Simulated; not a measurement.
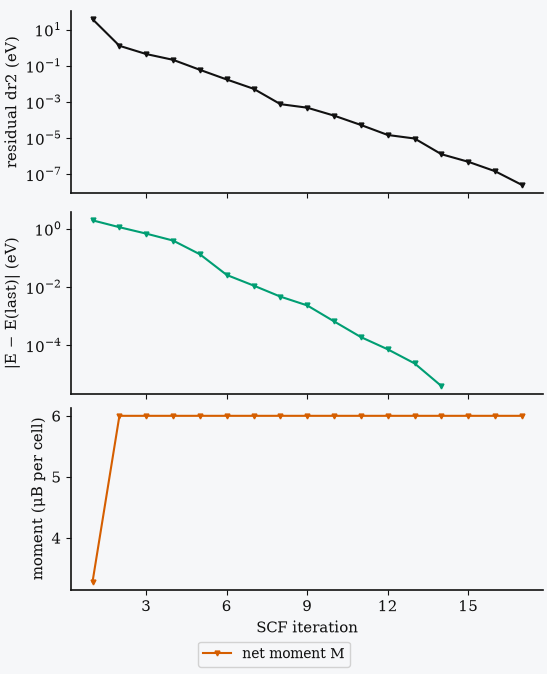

The plot shows the SCF iterations of a calculation: density residual dr2, distance of the Harris–Foulkes energy from its last value, magnetic moments. Energy differences below 3 × 10⁻⁶ eV aren't drawn. dr2 is the charge part; the magnetisation has a residual of its own.

Program: an electronic-structure code.

```
crystal:
  lattice:
    - [2.8526472242, 0.0, 0.0]
    - [-1.4263236121, 2.4704649642, 0.0]
    - [0.0, 0.0, 5.0899063503]
  atoms:
    - { symbol: Co, position: [0.0, 0.0, 0.0], spin: 3.0 }
    - { symbol: Co, position: [0.0, 0.0, 0.5], spin: 3.0 }
    - { symbol: O, position: [0.3333333333, 0.6666666667, 0.25] }
    - { symbol: O, position: [0.6666666667, 0.3333333333, 0.75] }
basis:
  ecutwfc: 500
kpoints:
  mp_grid: { grid: [18, 18, 8] }
hamiltonian:
  xc: r2scan
scf:
  occupations: { method: gaussian, width: 0.1 }
  lower_state_search: "off"
output:
  forces: true
  stress: true
  eigenvalues: true
  populations: true
magnetization:
  spin_polarized: true
```

Run as:
```bash
dft run input.yaml --threads 1 --pin off --max-ram 2560MiB --backend cpu --events-out ev --progress --plain --runs-dir out
```

Question: Was self-consistency reached?

Answer: It was still iterating, at step 17, when the time limit ended it. The residual is still falling at the last step (down to 2.6 × 10⁻⁸). The program keeps the magnetisation out of the quasi-Newton mixer until iteration 2 and then restarts the mixer with it.

Question: What happens to the magnetisation?

Answer: The net moment goes from 3.3 to 6.0 μB per cell, though in an unconverged run this needn't be final.

Run time: the r2SCAN single point behind this (4 atoms in its input) was stopped at its time limit after 92 s of wall time on one thread of Intel Xeon Platinum 8259CL (Skylake/Cascade Lake), with a peak memory of 0.71 GiB. The host was shared, so the time is rough. The program was a development build.
